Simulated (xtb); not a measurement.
Run report: Si2H4SO2 (charge +1), frequency calculation

- system: Si2H4SO2, charge +1, multiplicity 2
- method: GFN2-xTB (xtb 6.7.1)

The geometry was optimised with GFN2-xTB.

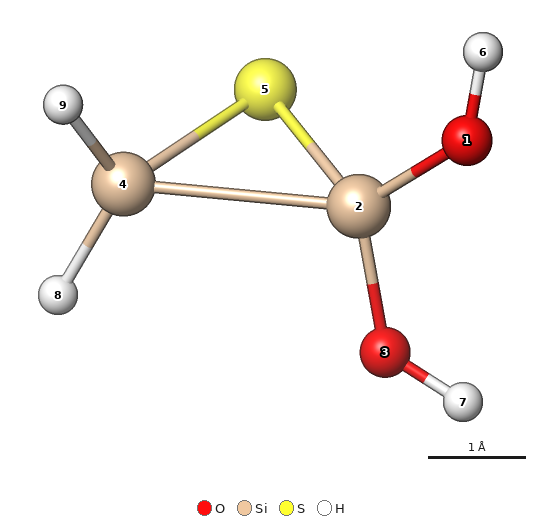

**Figure 1.** The input geometry (ball-and-stick view, seen at a tilt; atoms are numbered from 1 in the order of the input).

Key numbers:

| quantity | value |
| --- | --- |
| outcome | converged |
| electrons treated | 29 |
| total energy | −16.531532 hartree |
| dispersion energy | −0.006021 hartree |
| basis functions | 42 |
| zero-point energy | 0.042992 hartree |
| wavenumbers, lowest and highest | 61 and 3564 cm⁻¹ |
| hardware | 1 thread of Intel Xeon (Granite Rapids), 128 GiB of memory available, shared host |
| peak memory | 0.068 GiB |

Notes:

Settings chosen away from the usual ones: method = gfn2-xtb; task = frequencies; x = {"frequency_scale": 0.97, "hess_step": 0.01}; geo = {"prev": 1}; partner = cation.

Input (start.xyz):
```
9

O      0.66927900     1.96121000    -0.42591200
Si     0.40008900     0.40057600    -0.33391600
O      1.68510000    -0.49646500    -0.54147000
Si    -1.15963700    -1.09251000     0.87379400
S     -1.48758300    -0.36013400    -1.13073100
H      0.06745500     2.70409500    -0.49755100
H      2.54619800    -0.27590500    -0.90680100
H     -0.73107600    -2.46947800     1.02184000
H     -1.90132500    -0.41758800     1.92364800
```

File xcontrol:
```
$thermo
   scale=0.97
$hess
   step=0.01
$end
```

Launched with:
```bash
xtb --hess --input xcontrol --norestart --dipole --chrg 1 -u 1 -P 1 -- start.xyz > out.txt 2> xtb.err
```

Output:
```
* xtb version 6.7.1
   ID    Z sym.   atoms
    1    8 O      1, 3
    2   14 Si     2, 4
    3   16 S      5
    4    1 H      6-9

           -------------------------------------------------
          |                Calculation Setup                |
           -------------------------------------------------

          program call               : xtb --hess --input xcontrol --norestart --dipole --chrg 1 -u 1 -P 1 -- start.xyz
          coordinate file            : start.xyz
          omp threads                :                     1

           -------------------------------------------------
          |                 G F N 2 - x T B                 |
           -------------------------------------------------

      * Hamiltonian:
        H0-scaling (s, p, d)           1.850000    2.230000    2.230000
        zeta-weighting                 0.500000
      * Dispersion:
        s8                             2.700000
        a1                             0.520000
        a2                             5.000000
        s9                             5.000000
      * Repulsion:
        kExp                           1.500000    1.000000
        rExp                           1.000000
      * Coulomb:
        alpha                          2.000000
        third order                    shell-resolved
        anisotropic                    true
        a3                             3.000000
        a5                             4.000000
        cn-shift                       1.200000
        cn-exp                         4.000000
        max-rad                        5.000000

          ...................................................
          :                      SETUP                      :
          :.................................................:
          :  # basis functions                  42          :
          :  # atomic orbitals                  39          :
          :  # shells                           17          :
          :  # electrons                        29          :
          :  max. iterations                   250          :
          :  Hamiltonian                  GFN2-xTB          :
          :  restarted?                      false          :
          :  GBSA solvation                  false          :
          :  PC potential                    false          :
          :  electronic temp.          300.0000000     K    :
          :  accuracy                    1.0000000          :
          :  -> integral cutoff          0.2500000E+02      :
          :  -> integral neglect         0.1000000E-07      :
          :  -> SCF convergence          0.1000000E-05 Eh   :
          :  -> wf. convergence          0.1000000E-03 e    :
          :  Broyden damping             0.4000000          :
          :  net charge                          1          :
          :  unpaired electrons                  1          :
          ...................................................

 iter      E             dE          RMSdq      gap      omega  full diag
   1    -16.5385127 -0.165385E+02  0.917E+00    2.57       0.0  T
   2    -16.6224996 -0.839869E-01  0.602E+00    2.14       1.0  T
   3    -16.6311425 -0.864283E-02  0.341E+00    2.57       1.0  T
   4    -16.6278632  0.327931E-02  0.196E+00    2.45       1.0  T
   5    -16.6381167 -0.102536E-01  0.781E-01    2.60       1.0  T
   6    -16.6375854  0.531318E-03  0.573E-01    2.55       1.0  T
   7    -16.6393097 -0.172431E-02  0.312E-01    2.55       1.0  T
   8    -16.6395222 -0.212428E-03  0.133E-01    2.56       1.0  T
   9    -16.6395578 -0.356010E-04  0.589E-02    2.56       1.0  T
  10    -16.6395600 -0.224193E-05  0.151E-02    2.57       2.2  T
  11    -16.6395602 -0.210972E-06  0.597E-03    2.57       5.6  T
  12    -16.6395604 -0.143486E-06  0.144E-03    2.57      23.2  T
  13    -16.6395604  0.141476E-08  0.790E-04    2.57      42.2  T
  14    -16.6395604 -0.173281E-08  0.332E-04    2.57     100.4  T

   *** convergence criteria satisfied after 14 iterations ***

         #    Occupation            Energy/Eh            Energy/eV
      -------------------------------------------------------------
         1        2.0000           -1.0119543             -27.5367
       ...           ...                  ...                  ...
         9        2.0000           -0.6882450             -18.7281
        10        2.0000           -0.6782840             -18.4570
        11        2.0000           -0.6348176             -17.2743
        12        2.0000           -0.6289157             -17.1137
        13        2.0000           -0.5997019             -16.3187
        14        2.0000           -0.5590965             -15.2138
        15        1.0000           -0.5121106             -13.9352 (HOMO)
        16                         -0.4177885             -11.3686 (LUMO)
        17                         -0.3849035             -10.4738
        18                         -0.3664244              -9.9709
        19                         -0.3493597              -9.5066
        20                         -0.3407845              -9.2732
       ...                                ...                  ...
        39                          0.8933803              24.3101
      -------------------------------------------------------------
                  HL-Gap            0.0943221 Eh            2.5666 eV
             Fermi-level           -0.5002766 Eh          -13.6132 eV

 SCC (total)                   0 d,  0 h,  0 min,  0.006 sec
 SCC setup                      ...        0 min,  0.000 sec (  0.921%)
 Dispersion                     ...        0 min,  0.000 sec (  0.441%)
 classical contributions        ...        0 min,  0.000 sec (  0.169%)
 integral evaluation            ...        0 min,  0.001 sec ( 15.715%)
 iterations                     ...        0 min,  0.003 sec ( 52.504%)
 molecular gradient             ...        0 min,  0.002 sec ( 28.781%)
 printout                       ...        0 min,  0.000 sec (  1.378%)

         :::::::::::::::::::::::::::::::::::::::::::::::::::::
         ::                     SUMMARY                     ::
         :::::::::::::::::::::::::::::::::::::::::::::::::::::
         :: total energy             -16.531532076945 Eh    ::
         :: gradient norm              0.000307293151 Eh/a0 ::
         :: HOMO-LUMO gap              2.566634967039 eV    ::
         ::.................................................::
         :: SCC energy               -16.639551620139 Eh    ::
         :: -> isotropic ES            0.141029245463 Eh    ::
         :: -> anisotropic ES         -0.004159514144 Eh    ::
         :: -> anisotropic XC         -0.000983598756 Eh    ::
         :: -> dispersion             -0.006020782893 Eh    ::
         :: repulsion energy           0.108019543194 Eh    ::
         :: add. restraining           0.000000000000 Eh    ::
         :: total charge               1.000000000000 e     ::
         :::::::::::::::::::::::::::::::::::::::::::::::::::::

           -------------------------------------------------
          |                Numerical Hessian                |
           -------------------------------------------------
step length          :   0.01000
SCC accuracy         :   0.30000
Hessian scale factor :   1.00000
frozen atoms in %    :   0.00000    0
RMS gradient         :   0.00031
estimated CPU  time      0.00 min

writing file <hessian>.

 projected vibrational frequencies (cm⁻¹)
eigval :       -0.00    -0.00    -0.00    -0.00     0.00     0.00
eigval :       61.01   141.58   151.06   191.32   232.69   256.63
eigval :      302.39   348.70   369.89   426.98   519.19   529.36
eigval :      662.98   694.08   698.53   971.72  1087.94  2356.74
eigval :     2378.44  3509.77  3564.09
           -------------------------------------------------
          |                Property Printout                |
           -------------------------------------------------

    * Orbital Energies and Occupations

         #    Occupation            Energy/Eh            Energy/eV
      -------------------------------------------------------------
         1        2.0000           -1.0119543             -27.5367
       ...           ...                  ...                  ...
         3        2.0000           -0.8779440             -23.8901
         4        2.0000           -0.8476781             -23.0665
         5        2.0000           -0.8243739             -22.4324
         6        2.0000           -0.7770748             -21.1453
         7        2.0000           -0.7207772             -19.6133
         8        2.0000           -0.6993879             -19.0313
         9        2.0000           -0.6882452             -18.7281
        10        2.0000           -0.6782843             -18.4571
        11        2.0000           -0.6348172             -17.2743
        12        2.0000           -0.6289145             -17.1136
        13        2.0000           -0.5997012             -16.3187
        14        2.0000           -0.5590961             -15.2138
        15        1.0000           -0.5121097             -13.9352 (HOMO)
        16                         -0.4177868             -11.3686 (LUMO)
        17                         -0.3849015             -10.4737
        18                         -0.3664235              -9.9709
        19                         -0.3493596              -9.5066
        20                         -0.3407833              -9.2732
        21                         -0.3178876              -8.6502
        22                         -0.3008444              -8.1864
        23                         -0.2616711              -7.1204
        24                         -0.2343531              -6.3771
        25                         -0.1799446              -4.8965
        26                         -0.1609924              -4.3808
       ...                                ...                  ...
        39                          0.8933800              24.3101
      -------------------------------------------------------------
                  HL-Gap            0.0943229 Eh            2.5667 eV
             Fermi-level           -0.5002755 Eh          -13.6132 eV

     #   Z          covCN         q      C6AA      α(0)
     1   8 O        1.576    -0.354    20.034     6.040
     2  14 Si       3.271     0.584   122.583    22.706
     3   8 O        1.576    -0.375    20.416     6.097
     4  14 Si       3.574     0.488    98.824    19.119
     5  16 S        1.745    -0.151   147.365    20.433
     6   1 H        0.807     0.380     0.524     1.136
     7   1 H        0.807     0.376     0.531     1.145
     8   1 H        0.922     0.036     2.498     2.472
     9   1 H        0.921     0.016     2.797     2.616

 Mol. C6AA /au·bohr⁶  :       2146.363282
 Mol. C8AA /au·bohr⁸  :     100149.948113
 Mol. α(0) /au        :         81.763027

Wiberg/Mayer (AO) data.
largest (>0.10) Wiberg bond orders for each atom

 ---------------------------------------------------------------------------
     #   Z sym  total        # sym  WBO       # sym  WBO       # sym  WBO
 ---------------------------------------------------------------------------
     1   8 O    2.381 --     2 Si   1.395     6 H    0.829
     2  14 Si   4.185 --     1 O    1.395     3 O    1.379     5 S    0.837
                             4 Si   0.509
     3   8 O    2.346 --     2 Si   1.379     7 H    0.824
     4  14 Si   3.512 --     5 S    1.207     9 H    0.867     8 H    0.864
                             2 Si   0.509
     5  16 S    2.303 --     4 Si   1.207     2 Si   0.837
     6   1 H    0.856 --     1 O    0.829
     7   1 H    0.859 --     3 O    0.824
     8   1 H    0.999 --     4 Si   0.864
     9   1 H    1.000 --     4 Si   0.867
 ---------------------------------------------------------------------------

Topologies differ in total number of bonds
Writing topology from bond orders to xtbtopo.mol

molecular dipole:
Molecule has no symmetry elements
It seems to be the C1 point group
                 x           y           z       tot (Debye)
 q only:       -0.097       0.136       0.555
   full:       -0.143       0.012       0.736       1.906
molecular quadrupole (traceless):
                xx          xy          yy          xz          yz          zz
 q only:        1.102       1.945       3.892      -7.224      -4.988      -4.994
  q+dip:       -0.170       1.319       5.829      -9.616      -5.779      -5.659
   full:        1.486       2.937       4.002      -9.273      -5.804      -5.488

           -------------------------------------------------
          |               Frequency Printout                |
           -------------------------------------------------
 projected vibrational frequencies (cm⁻¹)
eigval :       -0.00    -0.00    -0.00    -0.00     0.00     0.00
eigval :       61.01   141.58   151.06   191.32   232.69   256.63
eigval :      302.39   348.70   369.89   426.98   519.19   529.36
eigval :      662.98   694.08   698.53   971.72  1087.94  2356.74
eigval :     2378.44  3509.77  3564.09
 reduced masses (amu)
   1: 28.16   2: 24.36   3: 19.35   4: 21.39   5: 26.30   6: 20.72   7: 19.65   8: 20.54
   9: 21.67  10: 19.38  11: 22.13  12:  2.33  13:  8.04  14: 15.08  15:  9.37  16:  3.83
  17: 26.07  18:  6.70  19:  2.94  20:  2.75  21:  4.33  22: 18.99  23: 21.07  24:  1.74
  25:  2.10  26:  1.89  27:  1.91
 IR intensities (km·mol⁻¹)
   1:  2.57   2:  6.00   3:  6.05   4:  4.08   5:  1.58   6:  8.41   7:  5.71   8:  9.52
   9: 22.89  10:  7.84  11: 14.43  12:  2.14  13:172.64  14: 51.94  15: 89.80  16: 50.42
  17: 56.23  18: 59.96  19:197.23  20:298.51  21:271.80  22:247.44  23:192.48  24:101.34
  25:145.99  26:143.72  27:184.40
 Raman intensities (Ä⁴*amu⁻¹)
   1:  0.00   2:  0.00   3:  0.00   4:  0.00   5:  0.00   6:  0.00   7:  0.00   8:  0.00
   9:  0.00  10:  0.00  11:  0.00  12:  0.00  13:  0.00  14:  0.00  15:  0.00  16:  0.00
  17:  0.00  18:  0.00  19:  0.00  20:  0.00  21:  0.00  22:  0.00  23:  0.00  24:  0.00
  25:  0.00  26:  0.00  27:  0.00
 output can be read by thermo (or use thermo option).
 writing <g98.out> molden fake output.
 recommended (thermochemical) frequency scaling factor: 1.0
           -------------------------------------------------
          |             Thermodynamic Functions             |
           -------------------------------------------------

c1  symmetry found (for desy threshold:  0.10E+00) used in thermo

          ...................................................
          :                      SETUP                      :
          :.................................................:
          :  # frequencies                          21      :
          :  # imaginary freq.                       0      :
          :  linear?                             false      :
          :  only rotor calc.                    false      :
          :  symmetry                               c1      :
          :  rotational number                       1      :
          :  scaling factor                  0.9700000      :
          :  rotor cutoff                   50.0000000 cm⁻¹ :
          :  imag. cutoff                  -20.0000000 cm⁻¹ :
          :.................................................:

    mode    ω/cm⁻¹     T·S(HO)/kcal·mol⁻¹    T·S(FR)/kcal·mol⁻¹   T·S(vib)
   ------------------------------------------------------------------------
       1     59.18    -1.33704 ( 66.24%)    -1.00628 ( 33.76%)    -1.22538
       2    137.33    -0.84696 ( 98.27%)    -0.75708 (  1.73%)    -0.84540
       3    146.53    -0.81001 ( 98.66%)    -0.73788 (  1.34%)    -0.80904
       4    185.58    -0.67727 ( 99.48%)    -0.66793 (  0.52%)    -0.67722
       5    225.71    -0.57030 ( 99.76%)    -0.60995 (  0.24%)    -0.57039
       6    248.93    -0.51822 ( 99.84%)    -0.58095 (  0.16%)    -0.51832
       7    293.32    -0.43373 ( 99.92%)    -0.53236 (  0.08%)    -0.43382
   ------------------------------------------------------------------------

   temp. (K)  partition function   enthalpy   heat capacity  entropy
                                   cal/mol     cal/K/mol   cal/K/mol   J/K/mol
 298.15  VIB   190.                 3809.022     23.067     22.820
         ROT  0.260E+06              888.752      2.981     27.757
         INT  0.493E+08             4697.775     26.048     50.577
         TR   0.134E+28             1481.254      4.968     40.347
         TOT                        6179.0287    31.0165    90.9241   380.4263

       T/K    H(0)-H(T)+PV         H(T)/Eh          T*S/Eh         G(T)/Eh
   ------------------------------------------------------------------------
    298.15    0.984691E-02    0.528392E-01    0.432010E-01    0.963826E-02
   ------------------------------------------------------------------------

         :::::::::::::::::::::::::::::::::::::::::::::::::::::
         ::                  THERMODYNAMIC                  ::
         :::::::::::::::::::::::::::::::::::::::::::::::::::::
         :: total free energy         -16.521893818055 Eh   ::
         ::.................................................::
         :: total energy              -16.531532077196 Eh   ::
         :: zero point energy           0.042992307208 Eh   ::
         :: G(RRHO) w/o ZPVE           -0.033354048068 Eh   ::
         :: G(RRHO) contrib.            0.009638259140 Eh   ::
         :::::::::::::::::::::::::::::::::::::::::::::::::::::

           -------------------------------------------------
          | TOTAL ENERGY              -16.531532077196 Eh   |
          | TOTAL ENTHALPY            -16.478692860928 Eh   |
          | TOTAL FREE ENERGY         -16.521893818055 Eh   |
          | GRADIENT NORM               0.000307509336 Eh/α |
          | HOMO-LUMO GAP               2.566656714127 eV   |
           -------------------------------------------------

------------------------------------------------------------------------
------------------------------------------------------------------------
 total:
 *  cpu-time:     0 d,  0 h,  0 min,  0.267 sec
 * ratio c/w:     0.996 speedup
 SCF:
 *  cpu-time:     0 d,  0 h,  0 min,  0.006 sec
 * ratio c/w:     1.000 speedup
 analytical hessian:
 *  cpu-time:     0 d,  0 h,  0 min,  0.254 sec
 * ratio c/w:     0.996 speedup
```

Standard error:
```
normal termination of xtb
```

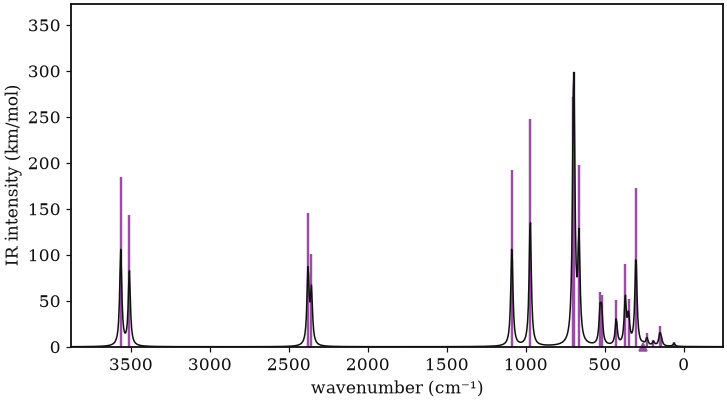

**Figure 2.** Harmonic infrared spectrum, unscaled: sticks (degenerate modes added up, dark ones marked on the axis) with a Lorentzian envelope of 16 cm⁻¹ full width, scaled to the tallest stick. 21 modes from 61 to 3564 cm⁻¹, none imaginary. The strongest line is at 694 cm⁻¹ (299 km/mol).

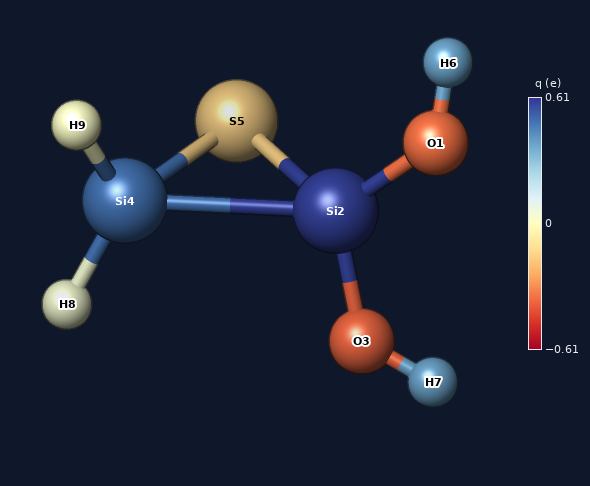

**Figure 3.** Mulliken charges, as the colour of each atom (ball-and-stick view, seen at a tilt; atoms are numbered from 1 in the order of the input). By element: O −0.37 to −0.35, Si +0.49 to +0.58, S −0.15 and H +0.02 to +0.38 e.
